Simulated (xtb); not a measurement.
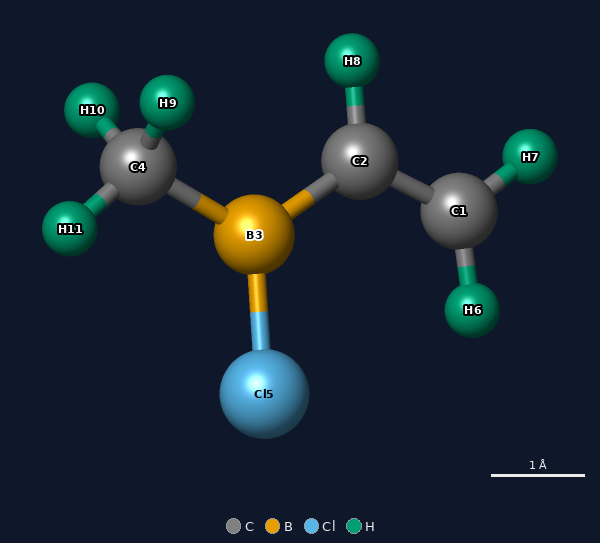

Fig. 1: The structure as given in the input (ball-and-stick view, seen at a tilt; atoms are numbered from 1 in the order of the input). Bond lengths as drawn: B–C 1.56 to 1.58 Å, B–Cl 1.72 Å, C–C 1.33 Å and C–H 1.08 to 1.09 Å.

Frequency calculation of C$_{3}$H$_{6}$BCl (part 1 of 2)

C$_{3}$H$_{6}$BCl, computed with GFN2-xTB, ALPB solvent hexane (xtb 6.7.1 later snapshot).

The geometry was optimised with GFN2-xTB/ALPB(hexane).

Input (struc.xyz):
```
11
start
C     -1.46024800     1.01353800     1.17329800
C     -0.59800900     0.08382200     0.76208800
B      0.28975600     0.18668700    -0.51114600
C      1.24929900    -0.99414800    -0.93568100
Cl     0.22408000     1.61746000    -1.46973800
H     -1.59750800     1.93160100     0.62327500
H     -2.05963300     0.90003900     2.06346100
H     -0.51275100    -0.81633700     1.36202800
H      1.98097200    -1.19073900    -0.15203600
H      0.68968000    -1.92129000    -1.05728500
H      1.79435100    -0.81062300    -1.85825500
```

File detailed.inp:
```
$thermo
   temp=298.15,400.0,600.0,800.0,1000.0,1500.0
$end
```

Run on 1 thread of Arm Neoverse N1, 98 GiB of memory available, shared host.

Command:
```bash
xtb struc.xyz --gfn 2 --input detailed.inp -u 0 --hess --alpb hexane > xtb.out
```

What the program printed:
```
* xtb version 6.7.1
   ID    Z sym.   atoms
    1    6 C      1, 2, 4
    2    5 B      3
    3   17 Cl     5
    4    1 H      6-11

           -------------------------------------------------
          |                Calculation Setup                |
           -------------------------------------------------

          program call               : xtb struc.xyz --gfn 2 --input detailed.inp -u 0 --hess --alpb hexane
          coordinate file            : struc.xyz
          omp threads                :                     1

           -------------------------------------------------
          |                 G F N 2 - x T B                 |
           -------------------------------------------------

      * Hamiltonian:
        H0-scaling (s, p, d)           1.850000    2.230000    2.230000
        zeta-weighting                 0.500000
      * Dispersion:
        s8                             2.700000
        a1                             0.520000
        a2                             5.000000
        s9                             5.000000
      * Repulsion:
        kExp                           1.500000    1.000000
        rExp                           1.000000
      * Coulomb:
        alpha                          2.000000
        third order                    shell-resolved
        anisotropic                    true
        a3                             3.000000
        a5                             4.000000
        cn-shift                       1.200000
        cn-exp                         4.000000
        max-rad                        5.000000

      * Solvation model:               ALPB
        Solvent                        hexane
        Parameter file                 internal GFN2-xTB/ALPB
        Dielectric constant                1.8800E+00
        Reference state                gsolv [1 M gas/solution]
        Free energy shift                  4.8134E-03 Eh       3.0204E+00 kcal/mol
        Temperature                        2.9815E+02 K
        Density                            6.6000E-01 kg/L
        Solvent mass                       8.6180E+01 g/mol
        Interaction kernel             P16
        Born radius scaling (c1)           1.1040E+00
        Born radii integrator          GBOBC
        Born offset                        0.0000E+00 a0       0.0000E+00 AA
        H-bond correction              false
        Ion screening                  false
        Surface tension                    1.0000E-05 Eh       1.5569E+01 dyn/cm
        Grid points                               230 per atom

          ...................................................
          :                      SETUP                      :
          :.................................................:
          :  # basis functions                  32          :
          :  # atomic orbitals                  31          :
          :  # shells                           17          :
          :  # electrons                        28          :
          :  max. iterations                   250          :
          :  Hamiltonian                  GFN2-xTB          :
          :  restarted?                      false          :
          :  GBSA solvation                   true          :
          :  PC potential                    false          :
          :  electronic temp.          300.0000000     K    :
          :  accuracy                    1.0000000          :
          :  -> integral cutoff          0.2500000E+02      :
          :  -> integral neglect         0.1000000E-07      :
          :  -> SCF convergence          0.1000000E-05 Eh   :
          :  -> wf. convergence          0.1000000E-03 e    :
          :  Broyden damping             0.4000000          :
          :  net charge                          0          :
          :  unpaired electrons                  0          :
          ...................................................

 iter      E             dE          RMSdq      gap      omega  full diag
   1    -15.2485328 -0.152485E+02  0.637E+00    4.24       0.0  T
   2    -15.3915592 -0.143026E+00  0.478E+00    2.85       1.0  T
   3    -15.4230272 -0.314681E-01  0.241E+00    3.47       1.0  T
   4    -15.4312110 -0.818373E-02  0.116E+00    3.25       1.0  T
   5    -15.4465879 -0.153770E-01  0.376E-01    3.29       1.0  T
   6    -15.4470751 -0.487163E-03  0.234E-01    3.41       1.0  T
   7    -15.4474960 -0.420917E-03  0.779E-02    3.35       1.0  T
   8    -15.4475230 -0.269439E-04  0.374E-02    3.37       1.0  T
   9    -15.4475291 -0.608543E-05  0.259E-02    3.36       1.2  T
  10    -15.4475306 -0.155325E-05  0.140E-02    3.36       2.2  T
  11    -15.4475324 -0.175705E-05  0.314E-03    3.36       9.6  T
  12    -15.4475324 -0.491886E-07  0.389E-04    3.36      77.6  T
  13    -15.4475324 -0.222952E-09  0.226E-04    3.36     133.2  T

   *** convergence criteria satisfied after 13 iterations ***

         #    Occupation            Energy/Eh            Energy/eV
      -------------------------------------------------------------
         1        2.0000           -1.0409181             -28.3248
       ...           ...                  ...                  ...
         8        2.0000           -0.4763223             -12.9614
         9        2.0000           -0.4574642             -12.4482
        10        2.0000           -0.4478120             -12.1856
        11        2.0000           -0.4402888             -11.9809
        12        2.0000           -0.4268094             -11.6141
        13        2.0000           -0.4207154             -11.4482
        14        2.0000           -0.3998950             -10.8817 (HOMO)
        15                         -0.2763049              -7.5186 (LUMO)
        16                         -0.1631122              -4.4385
        17                         -0.0309450              -0.8421
        18                          0.0236094               0.6424
        19                          0.0310308               0.8444
       ...                                ...                  ...
        31                          0.5954749              16.2037
      -------------------------------------------------------------
                  HL-Gap            0.1235901 Eh            3.3631 eV
             Fermi-level           -0.3380999 Eh           -9.2002 eV

 SCC (total)                   0 d,  0 h,  0 min,  0.008 sec
 SCC setup                      ...        0 min,  0.000 sec (  3.912%)
 Dispersion                     ...        0 min,  0.000 sec (  0.944%)
 classical contributions        ...        0 min,  0.000 sec (  0.143%)
 integral evaluation            ...        0 min,  0.001 sec ( 11.797%)
 iterations                     ...        0 min,  0.005 sec ( 56.521%)
 molecular gradient             ...        0 min,  0.002 sec ( 25.446%)
 printout                       ...        0 min,  0.000 sec (  1.070%)

         :::::::::::::::::::::::::::::::::::::::::::::::::::::
         ::                     SUMMARY                     ::
         :::::::::::::::::::::::::::::::::::::::::::::::::::::
         :: total energy             -15.261341827683 Eh    ::
         :: w/o Gsasa/hb/shift       -15.255288742715 Eh    ::
         :: gradient norm              0.000037779124 Eh/a0 ::
         :: HOMO-LUMO gap              3.363058391968 eV    ::
         ::.................................................::
         :: SCC energy               -15.447525935097 Eh    ::
         :: -> isotropic ES            0.031525744293 Eh    ::
         :: -> anisotropic ES          0.002035012374 Eh    ::
         :: -> anisotropic XC          0.007227227147 Eh    ::
         :: -> dispersion             -0.005963763777 Eh    ::
         :: -> Gsolv                  -0.007604271722 Eh    ::
         ::    -> Gelec               -0.001551186754 Eh    ::
         ::    -> Gsasa               -0.010866440788 Eh    ::
         ::    -> Ghb                  0.000000000000 Eh    ::
         ::    -> Gshift               0.004813355820 Eh    ::
         :: repulsion energy           0.186184107414 Eh    ::
         :: add. restraining           0.000000000000 Eh    ::
         :: total charge               0.000000000000 e     ::
         :::::::::::::::::::::::::::::::::::::::::::::::::::::

           -------------------------------------------------
          |                Numerical Hessian                |
           -------------------------------------------------
step length          :   0.00500
SCC accuracy         :   0.30000
Hessian scale factor :   1.00000
frozen atoms in %    :   0.00000    0
RMS gradient         :   0.00004
estimated CPU  time      0.01 min

writing file <hessian>, containing the non-mass-weighted Hessian matrix in atomic units (Eₕ/Bohr²).

 projected vibrational frequencies (cm⁻¹)
eigval :       -0.00    -0.00    -0.00    -0.00     0.00     0.00
eigval :       18.10    74.28   177.46   266.90   299.68   446.61
eigval :      546.65   556.08   825.37   830.41   935.61   956.95
eigval :     1036.10  1054.85  1129.20  1299.85  1383.83  1403.10
eigval :     1471.30  1477.17  1638.47  2998.80  3015.97  3027.33
eigval :     3044.10  3079.35  3102.69
           -------------------------------------------------
          |                Property Printout                |
           -------------------------------------------------

    * Orbital Energies and Occupations

         #    Occupation            Energy/Eh            Energy/eV
      -------------------------------------------------------------
         1        2.0000           -1.0409175             -28.3248
         2        2.0000           -0.6171095             -16.7924
         3        2.0000           -0.5865302             -15.9603
         4        2.0000           -0.5553735             -15.1125
         5        2.0000           -0.5178663             -14.0919
         6        2.0000           -0.4942865             -13.4502
         7        2.0000           -0.4854612             -13.2101
         8        2.0000           -0.4763211             -12.9614
         9        2.0000           -0.4574638             -12.4482
        10        2.0000           -0.4478107             -12.1855
        11        2.0000           -0.4402880             -11.9808
        12        2.0000           -0.4268086             -11.6141
        13        2.0000           -0.4207154             -11.4482
        14        2.0000           -0.3998941             -10.8817 (HOMO)
        15                         -0.2763026              -7.5186 (LUMO)
        16                         -0.1631101              -4.4385
        17                         -0.0309439              -0.8420
        18                          0.0236096               0.6424
        19                          0.0310307               0.8444
        20                          0.0314369               0.8554
        21                          0.0440310               1.1981
        22                          0.1225469               3.3347
        23                          0.1450432               3.9468
        24                          0.1736136               4.7243
        25                          0.1964271               5.3451
       ...                                ...                  ...
        31                          0.5954755              16.2037
      -------------------------------------------------------------
                  HL-Gap            0.1235915 Eh            3.3631 eV
             Fermi-level           -0.3380983 Eh           -9.2001 eV

     #   Z          covCN         q      C6AA      α(0)
     1   6          2.834    -0.061    29.516     8.903
     2   6          2.816    -0.113    30.844     9.100
     3   5          2.626     0.334    16.897     6.949
     4   6          3.679    -0.199    24.664     7.114
     5  17          0.838    -0.267   107.589    15.868
     6   1          0.926     0.053     2.277     2.360
     7   1          0.926     0.049     2.331     2.388
     8   1          0.925     0.042     2.418     2.432
     9   1          0.925     0.059     2.214     2.327
    10   1          0.925     0.057     2.230     2.335
    11   1          0.925     0.045     2.384     2.414

 Mol. C6AA /au·bohr⁶  :       1561.074618
 Mol. C8AA /au·bohr⁸  :      44187.232967
 Mol. α(0) /au        :         62.187887

Wiberg/Mayer (AO) data.
largest (>0.10) Wiberg bond orders for each atom

 ---------------------------------------------------------------------------
     #   Z sym  total        # sym  WBO       # sym  WBO       # sym  WBO
```
